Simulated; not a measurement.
# Li on Cu(100): change of the work function

How does one ordered layer of Li (hollow site) change the work function of Cu(100), and what dipole does each adsorbate carry?

Calculated with an electronic-structure code; plane-wave DFT, PBE, built-in PAW.

**1. The structure**

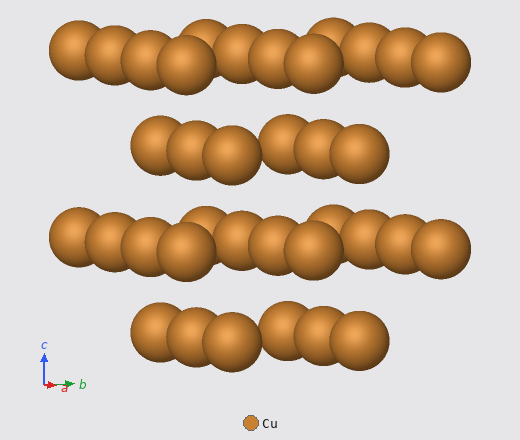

Start, viewed from the side, with the c axis up; copper orange. 3×2×1 cells are drawn. Some periodic images of atoms are drawn too.

The cell holds 4 atoms: 4 Cu. Its edges and angles: a = 2.553 Å, b = 2.553 Å, c = 23.415 Å, α = 90.0°, β = 90.0°, γ = 90.0°. Vacuum lies along c.

Coordinates:

```cif
data_structure
_symmetry_space_group_name_H-M 'P 1'
_symmetry_Int_Tables_number 1
_cell_length_a 2.5527
_cell_length_b 2.5527
_cell_length_c 23.4150
_cell_angle_alpha 90.000
_cell_angle_beta 90.000
_cell_angle_gamma 90.000
_cell_volume 152.57
loop_
_atom_site_label
_atom_site_type_symbol
_atom_site_fract_x
_atom_site_fract_y
_atom_site_fract_z
_atom_site_occupancy
Cu1 Cu 0.50000 0.50000 0.38437 1
Cu2 Cu 0.00000 0.00000 0.46146 1
Cu3 Cu 0.50000 0.50000 0.53854 1
Cu4 Cu 0.00000 0.00000 0.61563 1
```

**2. The clean slab**

The bare slab comes first, as the zero from which every change is counted. The two lowest layers are held at bulk places and the upper ones relax. The dipole correction removes the false field that a one-sided slab makes across the periodic vacuum, so each face gets a flat vacuum level of its own.

input.yaml

```yaml
crystal:
  lattice:
    - [2.5526554801, 0.0, 0.0]
    - [0.0, 2.5526554801, 0.0]
    - [0.0, 0.0, 23.415]
  atoms:
    - { symbol: Cu, position: [0.5, 0.5, 0.3843689942] }
    - { symbol: Cu, position: [0.0, 0.0, 0.4614563314] }
    - { symbol: Cu, position: [0.5, 0.5, 0.5385436686] }
    - { symbol: Cu, position: [0.0, 0.0, 0.6156310058] }
kpoints:
  mp_grid: { grid: [12, 12, 1] }
hamiltonian:
  xc: pbe
scf:
  occupations: { method: fermi_dirac, width: 0.1 }
  convergence: { dr2_threshold: 1.0e-08 }
efield:
  axis: 3
  dipole_correction: true
  ramp_position: 0.97
  ramp_width: 0.06
relax:
  f_tol: 0.02
  max_steps: 60
  constraints: [{ sites: [0, 1] }]
output:
  write_potential: true
  write_density: true
  volumetric_format: npy
```

Started as:

```
> dft run input.yaml --threads 4 --pin off --max-ram 6144MiB --backend cpu --events-out ev --progress --plain --runs-dir out
```

Numbers of over 12 decimals in the logs are rounded to 6 here.

Output:

```text
Engine: dft, aarch64-unknown-linux-gnu
Pseudopotentials: kind: paw
Pseudopotential: Cu, paw, valence charge 19, recommended cutoff 420 eV (normal), Cu.paw
Functional definition: PBE
  parameter kappa = 0.804
  parameter beta = 0.066725
  exchange = pbe_x(kappa = kappa, mu = beta*pi^2/3)
  correlation = pbe_c(beta = beta)
Crystal: 4 atoms, lattice volume = 152.573 Å³
Basis set: ecut = 420 eV, 3011 PW (Γ), exchange–correlation on 36×36×320 points (8 copies of the dense FFT grid, shifted against one another)
Bands: 46, of which v1, the nominal top of the filled ones, is band 38 counted from 1 (37 counted from 0)
Symmetry: 8 space group operations
k-points: 28 of 144
Non-local potential: Cu, projectors of the file, l = 0: 3, l = 1: 2, l = 2: 3, l = 3: 1
PAW form: soft (Blöchl's): semilocal exchange-correlation on the pseudo side does not see the compensation charge
PAW one-centre angular grid: Cu, 590 points (default); XC on 64 Gauss nodes
Initial density: superposition of atomic densities (neutral atoms: chi_scale 0, normalization atom), corrected by the library's trained network
Initial wavefunctions: pseudopotential atomic-orbital guess
Functional: x = pbe(κ = 0.804, μ = 0.219515), c = pbe(β = 0.066725)
SCF iter   1: F=—  HF=-26499.487320 eV  |F-HF|=—  |Δ(HF+E_count)|=         —  Δρ=1.44e-3  dr2=1.11e-2  ethr=1.77e-3  p=-0.000 e·Å  D=-7.17e-15 V/Å  ΔV_dip=0.00 eV  dr2_dipole=9.36e-9  V_vac-E_F(+/−)=4.49/4.49 eV  ⟨swp⟩=8.7  Hψ=5648  notcnv=0  defer=4
efield: sawtooth ramp at fractional position 0.9700 (set: `efield.ramp_position`, or a place that a band, a saddle search or an elastic batch's reference lends), width 0.0600; the density the first Hamiltonian is built on has a dipole p = -0.000 e·Å; the dipole correction subtracts the counter field D = -7.17e-15 V/Å, which shifts the + side's vacuum level by +0.00 eV against the − side's; the planar-averaged density in the ramp window peaks in size at 3.2e-5 e/Å³
preconditioner: auto → LDOS  [metal: Δε(μ)=0.060 eV  Ē_g=8.062 eV  σ=0.100 eV  W_gap=0.15  n_scr=18 (ndim 8)  ℏωp=19.9 eV  f_vac=0.639  D(μ)=1.29/eV (n_scr^D=8)  β→1.0]
SCF iter   2: F=—  HF=-26499.492234 eV  |F-HF|=—  |Δ(HF+E_count)|=   4.91e-3  Δρ=1.83e-3  dr2=4.23e-3  ethr=1.46e-5  p=-0.000 e·Å  D=-6.15e-6 V/Å  ΔV_dip=0.00 eV  dr2_dipole=8.99e-8  V_vac-E_F(+/−)=4.58/4.58 eV  ⟨swp⟩=2.9  Hψ=2867  notcnv=0  defer=39
SCF iter   3: F=—  HF=-26499.491934 eV  |F-HF|=—  |Δ(HF+E_count)|=   3.00e-4  Δρ=1.46e-3  dr2=1.64e-3  ethr=5.57e-6  p=-0.000 e·Å  D=-3.99e-5 V/Å  ΔV_dip=0.00 eV  dr2_dipole=2.09e-7  V_vac-E_F(+/−)=4.57/4.57 eV  ⟨swp⟩=2.5  Hψ=2210  notcnv=0  defer=39
SCF iter   4: F=—  HF=-26499.491508 eV  |F-HF|=—  |Δ(HF+E_count)|=   4.25e-4  Δρ=1.91e-4  dr2=1.24e-4  ethr=2.16e-6  p=0.000 e·Å  D=2.29e-5 V/Å  ΔV_dip=-0.00 eV  dr2_dipole=3.76e-9  V_vac-E_F(+/−)=4.57/4.57 eV  ⟨swp⟩=2.0  Hψ=1832  notcnv=0  defer=39
SCF iter   5: F=—  HF=-26499.491515 eV  |F-HF|=—  |Δ(HF+E_count)|=   6.70e-6  Δρ=1.10e-4  dr2=2.44e-5  ethr=1.63e-7  p=-0.000 e·Å  D=-1.13e-5 V/Å  ΔV_dip=0.00 eV  dr2_dipole=1.49e-9  V_vac-E_F(+/−)=4.58/4.58 eV  ⟨swp⟩=2.1  Hψ=1761  notcnv=0  defer=39
SCF iter   6: F=—  HF=-26499.491522 eV  |F-HF|=—  |Δ(HF+E_count)|=   7.00e-6  Δρ=1.05e-4  dr2=1.04e-5  ethr=3.21e-8  p=0.000 e·Å  D=2.18e-5 V/Å  ΔV_dip=-0.00 eV  dr2_dipole=1.22e-8  V_vac-E_F(+/−)=4.58/4.58 eV  ⟨swp⟩=2.0  Hψ=1843  notcnv=0  defer=39
SCF iter   7: F=—  HF=-26499.491515 eV  |F-HF|=—  |Δ(HF+E_count)|=   7.04e-6  Δρ=2.78e-5  dr2=8.10e-7  ethr=1.37e-8  p=0.000 e·Å  D=4.93e-6 V/Å  ΔV_dip=-0.00 eV  dr2_dipole=2.35e-11  V_vac-E_F(+/−)=4.58/4.58 eV  ⟨swp⟩=2.1  Hψ=1733  notcnv=0  defer=39
SCF iter   8: F=—  HF=-26499.491526 eV  |F-HF|=—  |Δ(HF+E_count)|=   1.13e-5  Δρ=2.01e-5  dr2=4.10e-7  ethr=1.07e-9  p=0.000 e·Å  D=3.53e-6 V/Å  ΔV_dip=-0.00 eV  dr2_dipole=2.39e-9  V_vac-E_F(+/−)=4.58/4.58 eV  ⟨swp⟩=2.0  Hψ=1851  notcnv=0  defer=39
SCF iter   9: F=—  HF=-26499.491526 eV  |F-HF|=—  |Δ(HF+E_count)|=   1.27e-7  Δρ=8.58e-6  dr2=8.09e-8  ethr=5.39e-10  p=0.000 e·Å  D=5.33e-7 V/Å  ΔV_dip=-0.00 eV  dr2_dipole=3.71e-10  V_vac-E_F(+/−)=4.58/4.58 eV  ⟨swp⟩=2.0  Hψ=1812  notcnv=0  defer=39
SCF iter  10: F=-26499.491526 eV  HF=-26499.491526 eV  |F-HF|=5.55e-8  |Δ(HF+E_count)|=   3.77e-8  Δρ=1.16e-6  dr2=1.64e-9  ethr=1.32e-11  p=0.000 e·Å  D=2.47e-7 V/Å  ΔV_dip=-0.00 eV  dr2_dipole=7.83e-12  V_vac-E_F(+/−)=4.58/4.58 eV  ⟨swp⟩=8.1  Hψ=9194  notcnv=0
SCF 1 converged in 10 iterations: F = -26499.491526 eV  dr2 = 1.64e-9
  greatest PAW one-centre occupation: 1.000 electrons in one spin orbital (limit 2), on the Cu atom at site 3 (counted from 0), in its partial waves of l = 0
relax step   1: F+E_penalty+E_count = -26499.49152650 eV  Δ(F+E_penalty+E_count) = +0.000e0 eV  max|allowed force component| = 2.181e-1 eV/Å  Δτ_max = 0.0000 Å  (10 SCF iters, accepted)
Initial density: handed on by an earlier stage of this run
Initial wavefunctions: those handed on with the density
iter 1 solved again at ethr=4.94e-7 eV; its pass at ethr=3.10e-3 eV (dr2=3.76e-4 eV) is discarded
SCF iter   1: F=—  HF=-26499.493642 eV  |F-HF|=—  |Δ(HF+E_count)|=         —  Δρ=7.18e-4  dr2=3.81e-4  ethr=4.94e-7  p=0.000 e·Å  D=6.55e-7 V/Å  ΔV_dip=-0.00 eV  dr2_dipole=5.33e-7  V_vac-E_F(+/−)=4.58/4.58 eV  ⟨swp⟩=2.8  Hψ=4247  notcnv=0  defer=52
efield: sawtooth ramp at fractional position 0.9700 (set: `efield.ramp_position`, or a place that a band, a saddle search or an elastic batch's reference lends), width 0.0600; the density the first Hamiltonian is built on has a dipole p = 0.000 e·Å; the dipole correction subtracts the counter field D = 6.55e-7 V/Å, which shifts the + side's vacuum level by -0.00 eV against the − side's; the planar-averaged density in the ramp window peaks in size at 2.3e-5 e/Å³
preconditioner: auto → LDOS  [metal: Δε(μ)=0.090 eV  Ē_g=8.129 eV  σ=0.100 eV  W_gap=0.22  n_scr=18 (ndim 8)  ℏωp=19.9 eV  f_vac=0.638  D(μ)=1.28/eV (n_scr^D=8)  β→1.0]
SCF iter   2: F=—  HF=-26499.493463 eV  |F-HF|=—  |Δ(HF+E_count)|=   1.80e-4  Δρ=1.93e-4  dr2=8.92e-5  ethr=4.94e-7  p=0.000 e·Å  D=2.69e-4 V/Å  ΔV_dip=-0.01 eV  dr2_dipole=1.27e-5  V_vac-E_F(+/−)=4.58/4.58 eV  ⟨swp⟩=2.1  Hψ=2198  notcnv=0  defer=52
SCF iter   3: F=—  HF=-26499.493458 eV  |F-HF|=—  |Δ(HF+E_count)|=   4.73e-6  Δρ=1.84e-4  dr2=3.53e-5  ethr=1.17e-7  p=0.000 e·Å  D=1.03e-4 V/Å  ΔV_dip=-0.00 eV  dr2_dipole=5.88e-7  V_vac-E_F(+/−)=4.58/4.58 eV  ⟨swp⟩=2.0  Hψ=1859  notcnv=0  defer=52
SCF iter   4: F=—  HF=-26499.493455 eV  |F-HF|=—  |Δ(HF+E_count)|=   2.82e-6  Δρ=9.12e-5  dr2=8.65e-6  ethr=4.64e-8  p=0.000 e·Å  D=1.63e-4 V/Å  ΔV_dip=-0.00 eV  dr2_dipole=1.04e-7  V_vac-E_F(+/−)=4.58/4.58 eV  ⟨swp⟩=2.0  Hψ=1849  notcnv=0  defer=52
SCF iter   5: F=—  HF=-26499.493458 eV  |F-HF|=—  |Δ(HF+E_count)|=   3.12e-6  Δρ=2.20e-5  dr2=5.03e-7  ethr=1.14e-8  p=0.000 e·Å  D=1.56e-4 V/Å  ΔV_dip=-0.00 eV  dr2_dipole=1.16e-8  V_vac-E_F(+/−)=4.58/4.58 eV  ⟨swp⟩=2.0  Hψ=1786  notcnv=0  defer=52
SCF iter   6: F=—  HF=-26499.493458 eV  |F-HF|=—  |Δ(HF+E_count)|=   2.31e-7  Δρ=1.23e-5  dr2=1.50e-7  ethr=6.62e-10  p=0.000 e·Å  D=1.63e-4 V/Å  ΔV_dip=-0.00 eV  dr2_dipole=2.72e-9  V_vac-E_F(+/−)=4.58/4.58 eV  ⟨swp⟩=2.0  Hψ=1850  notcnv=0  defer=52
SCF iter   7: F=-26499.493458 eV  HF=-26499.493458 eV  |F-HF|=7.91e-9  |Δ(HF+E_count)|=   8.22e-8  Δρ=2.24e-6  dr2=5.36e-9  ethr=1.32e-11  p=0.000 e·Å  D=1.65e-4 V/Å  ΔV_dip=-0.00 eV  dr2_dipole=5.96e-12  V_vac-E_F(+/−)=4.58/4.58 eV  ⟨swp⟩=8.1  Hψ=9402  notcnv=0
SCF 2 converged in 7 iterations: F = -26499.493458 eV  dr2 = 5.36e-9
  greatest PAW one-centre occupation: 1.000 electrons in one spin orbital (limit 2), on the Cu atom at site 0 (counted from 0), in its partial waves of l = 0
relax step   2: F+E_penalty+E_count = -26499.49345845 eV  Δ(F+E_penalty+E_count) = -1.932e-3 eV  max|allowed force component| = 1.395e-1 eV/Å  Δτ_max = 0.0117 Å  (7 SCF iters, accepted)
SCF iter   1: F=—  HF=-26499.495296 eV  |F-HF|=—  |Δ(HF+E_count)|=         —  Δρ=1.19e-3  dr2=9.92e-4  ethr=1.36e-5  p=0.000 e·Å  D=1.65e-4 V/Å  ΔV_dip=-0.00 eV  dr2_dipole=3.18e-9  V_vac-E_F(+/−)=4.58/4.58 eV  ⟨swp⟩=3.2  Hψ=3121  notcnv=0  defer=52
efield: sawtooth ramp at fractional position 0.9700 (set: `efield.ramp_position`, or a place that a band, a saddle search or an elastic batch's reference lends), width 0.0600; the density the first Hamiltonian is built on has a dipole p = 0.000 e·Å; the dipole correction subtracts the counter field D = 1.65e-4 V/Å, which shifts the + side's vacuum level by -0.00 eV against the − side's; the planar-averaged density in the ramp window peaks in size at 2.2e-5 e/Å³
preconditioner: auto → LDOS  [metal: Δε(μ)=0.088 eV  Ē_g=8.129 eV  σ=0.100 eV  W_gap=0.21  n_scr=18 (ndim 8)  ℏωp=19.9 eV  f_vac=0.638  D(μ)=1.29/eV (n_scr^D=8)  β→1.0]
SCF iter   2: F=—  HF=-26499.494825 eV  |F-HF|=—  |Δ(HF+E_count)|=   4.71e-4  Δρ=3.85e-4  dr2=2.55e-4  ethr=1.31e-6  p=0.000 e·Å  D=5.86e-4 V/Å  ΔV_dip=-0.01 eV  dr2_dipole=3.47e-5  V_vac-E_F(+/−)=4.57/4.58 eV  ⟨swp⟩=2.0  Hψ=2546  notcnv=0  defer=52
SCF iter   3: F=—  HF=-26499.494799 eV  |F-HF|=—  |Δ(HF+E_count)|=   2.58e-5  Δρ=4.05e-4  dr2=1.71e-4  ethr=3.36e-7  p=0.000 e·Å  D=4.58e-4 V/Å  ΔV_dip=-0.01 eV  dr2_dipole=3.20e-6  V_vac-E_F(+/−)=4.57/4.58 eV  ⟨swp⟩=2.2  Hψ=2080  notcnv=0  defer=52
SCF iter   4: F=—  HF=-26499.494776 eV  |F-HF|=—  |Δ(HF+E_count)|=   2.40e-5  Δρ=6.85e-5  dr2=6.36e-6  ethr=2.25e-7  p=0.000 e·Å  D=4.56e-4 V/Å  ΔV_dip=-0.01 eV  dr2_dipole=2.49e-7  V_vac-E_F(+/−)=4.57/4.58 eV  ⟨swp⟩=2.0  Hψ=1803  notcnv=0  defer=52
SCF iter   5: F=—  HF=-26499.494796 eV  |F-HF|=—  |Δ(HF+E_count)|=   2.04e-5  Δρ=2.59e-5  dr2=9.69e-7  ethr=8.37e-9  p=0.000 e·Å  D=4.76e-4 V/Å  ΔV_dip=-0.01 eV  dr2_dipole=9.11e-8  V_vac-E_F(+/−)=4.57/4.58 eV  ⟨swp⟩=2.9  Hψ=1992  notcnv=0  defer=52
SCF iter   6: F=—  HF=-26499.494796 eV  |F-HF|=—  |Δ(HF+E_count)|=   1.95e-7  Δρ=7.49e-6  dr2=6.43e-8  ethr=1.27e-9  p=0.000 e·Å  D=4.75e-4 V/Å  ΔV_dip=-0.01 eV  dr2_dipole=4.70e-9  V_vac-E_F(+/−)=4.57/4.58 eV  ⟨swp⟩=2.0  Hψ=1717  notcnv=0  defer=52
SCF iter   7: F=—  HF=-26499.494796 eV  |F-HF|=—  |Δ(HF+E_count)|=   2.25e-7  Δρ=3.81e-6  dr2=1.47e-8  ethr=1.32e-11  p=0.000 e·Å  D=4.89e-4 V/Å  ΔV_dip=-0.01 eV  dr2_dipole=1.12e-10  V_vac-E_F(+/−)=4.57/4.58 eV  ⟨swp⟩=9.8  Hψ=9018  notcnv=0
SCF iter   8: F=—  HF=-26499.494796 eV  |F-HF|=—  |Δ(HF+E_count)|=   7.59e-8  Δρ=3.61e-6  dr2=1.52e-8  ethr=1.32e-11  p=0.000 e·Å  D=4.94e-4 V/Å  ΔV_dip=-0.01 eV  dr2_dipole=3.72e-10  V_vac-E_F(+/−)=4.57/4.58 eV  ⟨swp⟩=9.1  Hψ=8386  notcnv=0
SCF iter   9: F=-26499.494796 eV  HF=-26499.494796 eV  |F-HF|=1.08e-9  |Δ(HF+E_count)|=   1.26e-8  Δρ=1.23e-6  dr2=2.58e-9  ethr=1.32e-11  p=0.000 e·Å  D=4.96e-4 V/Å  ΔV_dip=-0.01 eV  dr2_dipole=1.01e-10  V_vac-E_F(+/−)=4.57/4.58 eV  ⟨swp⟩=6.8  Hψ=8438  notcnv=0
SCF 3 converged in 9 iterations: F = -26499.494796 eV  dr2 = 2.58e-9
relax step   3: F+E_penalty+E_count = -26499.49479638 eV  Δ(F+E_penalty+E_count) = -1.338e-3 eV  max|allowed force component| = 2.096e-3 eV/Å  Δτ_max = 0.0196 Å  (9 SCF iters, accepted)
NSCF: frozen V_eff on 28 k-points
the band table was solved once a step of the walk had ended and its energy, with any forces and stress, was formed, with the checks that follow a solve (6803 applications of the Hamiltonian). They found nothing against the state; the energy, forces and stress were not computed again (output.eigenvalues in the input reference)
WARN: The output density's exchange-correlation potential varies sharply where the density is thin. Do not read a vacuum level from v_tot or v_xc, or from such a field of the output density. On a cell that repeats whose density bears no net charge and no dipole along the vacuum's axis use v_es (v_loc + v_h of the components); under efield.dipole_correction with no amplitude use v_es + v_field, which holds any externa [...]
SCF converged after 9 iterations
Free energy (F): -26499.494796 eV
Harris-Foulkes:  -26499.494796 eV  (|F-HF|=1.08e-9)
Internal energy: -26499.450325 eV  (E = F + TS)
E sigma→0 (E₀):  -26499.472561 eV
Entropy (-TS):   -0.044472 eV (-11.118 meV/atom)
Fermi energy:    2.077824 eV
Dipole field:    D = 0.000480 V/Å  (p = 0.000405 e·Å, saw-weighted, corrected)
Work function:   Φ+ = 4.5707 eV   Φ− = 4.5819 eV
Levels:          The Fermi level and band energies are counted from a zero that moves with the ramp; work functions are not
--- Per-component energies (eV) ---
  E_band       = -2536.166481
  E_kinetic    = 1198.309528
  E_local      = -168854.316736  (includes V_loc(G=0)·N_el)
  E_nonlocal   = 1567.140432
  E_hartree    = 82915.850747
  E_xc         = -355.051919
  E_vxc        = -457.887175  (∫ρ·V_xc dr)
  E_paw        = -6658.907342  (= ΣΔE_a)
  E_vpaw       = -1821.114881  (= ΣTr[D̂ρ^β])
  E_aug_tail   = 0.001125  (compensation charges beyond the density's cutoff)
  E_efield     = 0.000000  (sawtooth field / dipole correction)
  E_vefield    = -0.000313  (∫n·V_field dr)
  E_ewald      = 63687.523840
  E_smearing   = -0.044472  (= −TS)
  E_closure    = -0.000000  (closes the sum)
  Σ components = -26499.494796   (vs F -26499.494796, Δ=0.00e0)
--- Forces (eV/Å), atoms counted from 1 ---
  atom   1  Cu     0.00000000     0.00000000     0.10441413
  atom   2  Cu    -0.00000000     0.00000000    -0.10661282
  atom   3  Cu     0.00000000     0.00000000     0.00010979
  atom   4  Cu     0.00000000     0.00000000     0.00209603
  max |Σ_I F_I| component: 7.12e-6 eV/Å
--- Band table (eV; the first three rows and the last of 28) ---
  k-point 0: bands = [... 34 lower, 0.3997, 0.6183, 0.6474, 0.6474, 0.6479, 1.6164, 3.1949, 6.4525, ... 4 higher]
  k-point 1: bands = [... 34 lower, 0.4671, 0.5052, 0.5494, 0.6055, 0.6780, 1.9009, 3.5303, 6.6065, ... 4 higher]
  k-point 2: bands = [... 34 lower, 0.4625, 0.4862, 0.5546, 0.6159, 0.6727, 2.5350, 4.3478, 7.0666, ... 4 higher]
  k-point 27: bands = [... 34 lower, 1.0039, 1.0231, 4.5597, 4.5597, 6.7457, 6.7457, 9.5125, 9.5174, ... 4 higher]
--- Relaxed structure (3 steps of the walk, 3 accepted, 0 SCFs on fresh bases) ---
  F+E_penalty+E_count = -26499.49479638 eV   max|allowed force component| = 2.096e-3 eV/Å
  atoms:
    - { symbol: Cu, position: [0.5, 0.5, 0.384369] }
    - { symbol: Cu, position: [0.0, 0.0, 0.461456] }
    - { symbol: Cu, position: [0.5, 0.5, 0.539882] }
    - { symbol: Cu, position: [0, 0.0, 0.615758] }
```

It took 18 s on 4 threads of Arm Neoverse V1, shared host; peak memory 0.5 GiB; 68 s of CPU time.

The steps of the relaxation:

| step | energy less that of the first step (eV) | largest force component (eV/Å) |
| --- | --- | --- |
| 1 | 0.0000 | 0.2181 |
| 2 | -0.0019 | 0.1395 |
| 3 | -0.0033 | 0.0021 |

The run keeps the 8 symmetry operations that it works with, so distortions that break them were not tested.

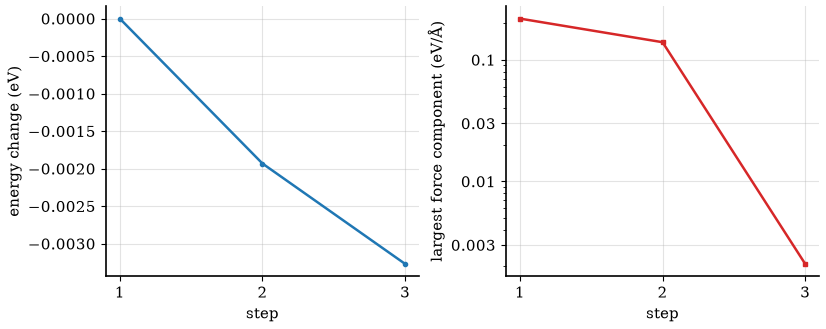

Energy and largest force along the relaxation.

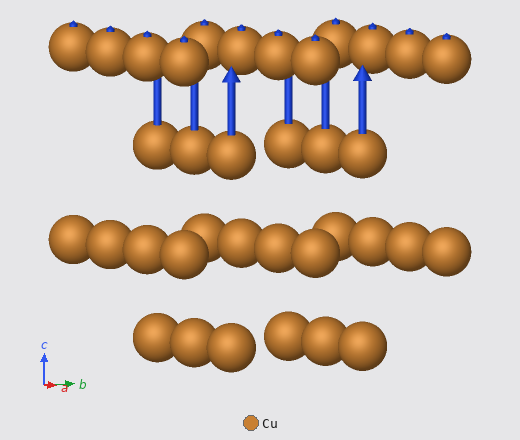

Displacements in the relaxation, exaggerated; the longest in the cell stands for 0.03 Å. 3×2×1 cells are drawn. Some periodic images of atoms are drawn too.

The atoms that moved most (Å):

| atom | dx | dy | dz | length |
| --- | --- | --- | --- | --- |
| Cu3 | 0.000 | 0.000 | 0.031 | 0.031 |

Final coordinates:

```xyz
4
Lattice="2.5527 0.0000 0.0000 0.0000 2.5527 0.0000 0.0000 0.0000 23.4150" Properties=species:S:1:pos:R:3
Cu    1.2763    1.2763    9.0000
Cu    0.0000    0.0000   10.8050
Cu    1.2763    1.2763   12.6413
Cu    0.0000    0.0000   14.4180
```

This step gave:

- energy at zero smearing: -26499.4726 eV
- work function, upper face: 4.571 eV
- dipole along the normal: 4.05e-4 e·Å

Running mean over 1.805 Å of the planar mean; the ramp of the sawtooth is left out. Table of electron's electrostatic potential energy less the Fermi level by z:

| z (Å) | electron's electrostatic potential energy less the Fermi level (eV) |
| --- | --- |
| 3 | 4.58 |
| 4 | 4.58 |
| 5 | 4.58 |
| 6 | 4.54 |
| 7 | 4.10 |
| 8 | -1.44 |
| 9 | -8.30 |
| 10 | -8.72 |
| 11 | -8.72 |
| 12 | -8.55 |
| 13 | -8.94 |
| 14 | -8.80 |
| 15 | -5.53 |
| 16 | 3.08 |
| 17 | 4.46 |
| 18 | 4.56 |
| 19 | 4.57 |
| 20 | 4.57 |

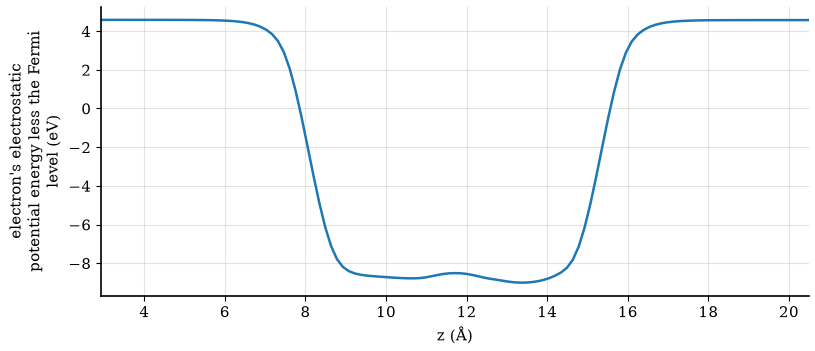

Electron's electrostatic potential energy less the Fermi level against z.

The relaxation took 3 steps and lowered the energy by 0.0033 eV; the largest force on the free atoms ends at 0.0021 eV/Å.

The work function of the upper face is 4.57 eV.

[end of part 1 of 2]

[Logs are printed without paths, hosts, clocks, repeated set-up lines and the standing remarks that a program may print on its own settings, such as how far it seeks lower states.]

[Hosts, paths, dates, database ids (printed as entryN), source tags and the programs' standing remarks are cut or masked in the printed files.]

[Maps of the electrostatic potential energy from the program leave out the sawtooth potential of an applied field or a dipole correction, so their vacuum need not be flat; planar profiles and work functions include it.]
